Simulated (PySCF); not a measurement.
C₃H₉AlF₃N

The calculation's input:

```
{"job": {"kind": "uv", "xc": "CAM-B3LYP", "basis": "def2-SVPD", "nstates": 8, "ntriplets": 3}, "charge": 0, "multiplicity": 1}
N      1.811539     1.014289     0.687335
Al     1.354383    -0.927644     0.137642
C     -0.253973    -0.870317    -1.106506
C     -1.654300    -0.565672    -0.557902
C     -1.579321     0.616459     0.366701
F     -1.017662     1.705047    -0.202863
F     -0.818496     0.367429     1.453810
F     -2.771307     1.021339     0.832148
H      1.524117     1.726926     0.019210
H      1.421016     1.255918     1.595543
H      2.825778     1.046299     0.760461
H      2.663331    -1.109862    -0.694120
H      1.259851    -1.565542     1.551544
H     -0.320181    -1.828694    -1.640405
H     -0.037646    -0.141042    -1.904705
H     -2.382381    -0.331669    -1.341578
H     -2.031747    -1.401234     0.033775
```

Command:

```sh
OMP_NUM_THREADS=1 python probes_run.py task.json out
```

Geometry: GFN2-xTB.

Computed with PySCF, CAM-B3LYP/def2-SVPD, SCF density, gas phase.

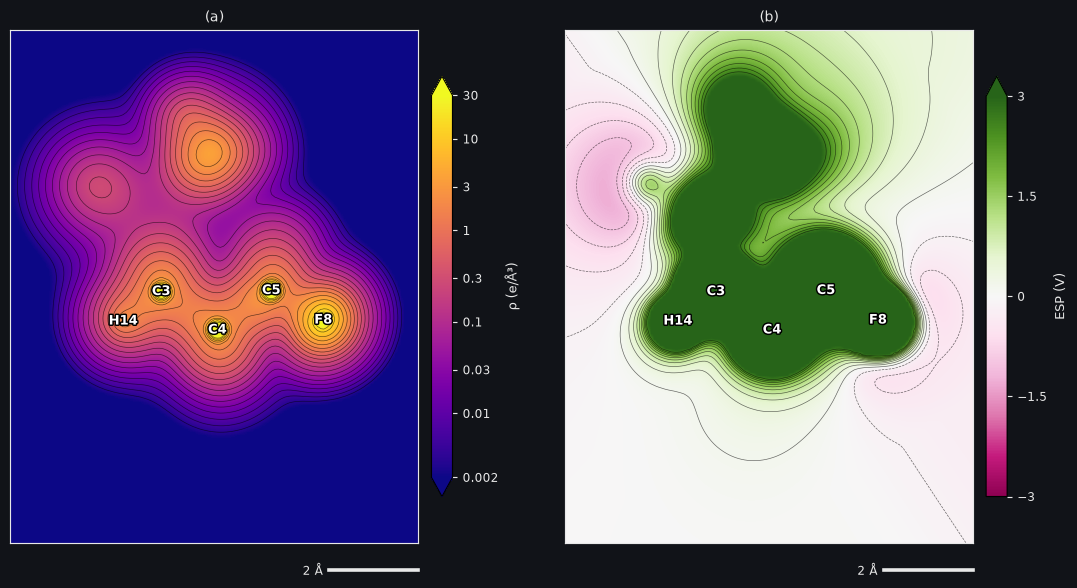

Figure 1. (a) total electron density; (b) electrostatic potential on the plane of atoms C4, C5 and F8.

Q: What does the map show?

A: The section cuts through C, F and H sites. C–F (1.34 Å): the density is about 2.4 e/Å³ at the midpoint. C–C (1.50 Å): ρ is about 1.8 e/Å³ halfway. C–H (1.10 Å): the density is about 1.9 e/Å³ at the midpoint. In this plane, outside the dense part of the molecule, the potential is most negative (−1.3 V) near H12, which lies off the plane.

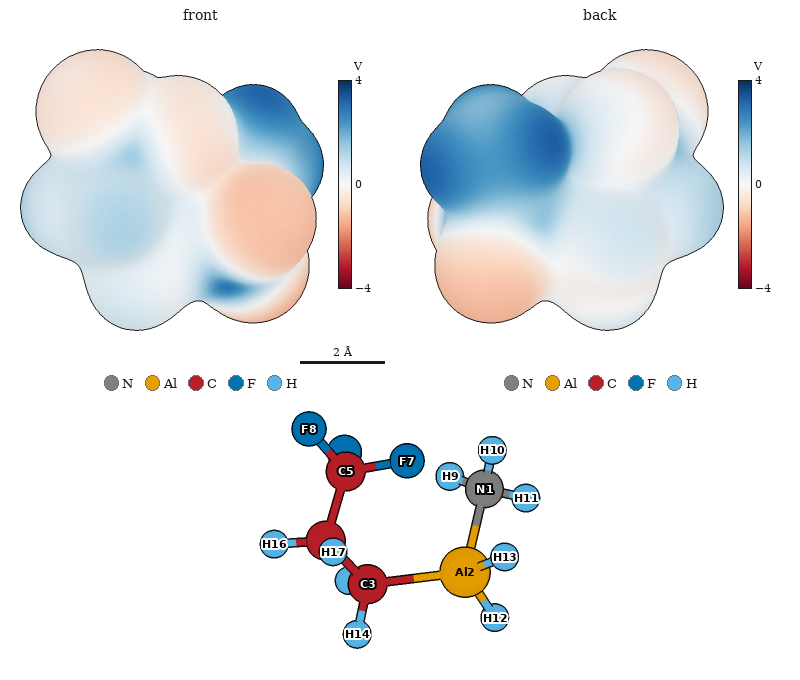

Figure 2. The electrostatic potential painted on the density surface at 0.004 e/bohr³, seen from the front and from behind; the colour scale runs from red (negative) to blue (positive). The bare structure is drawn below in the same view.

Q: Which sites attract a positive test charge, and which a negative one?

A: A positive charge is drawn to the negative regions and a negative charge to the positive ones. The most negative region (about −1.3 V) lies over H12, the most positive (about +3.2 V) over H9, H10 and H11.

Timing: the TDDFT CAM-B3LYP/def2-SVPD run behind this (17 atoms in its input) took 2.2 min (wall time) on one thread of Arm Neoverse N1, with a peak memory of 1.1 GiB. The host was shared with other jobs.
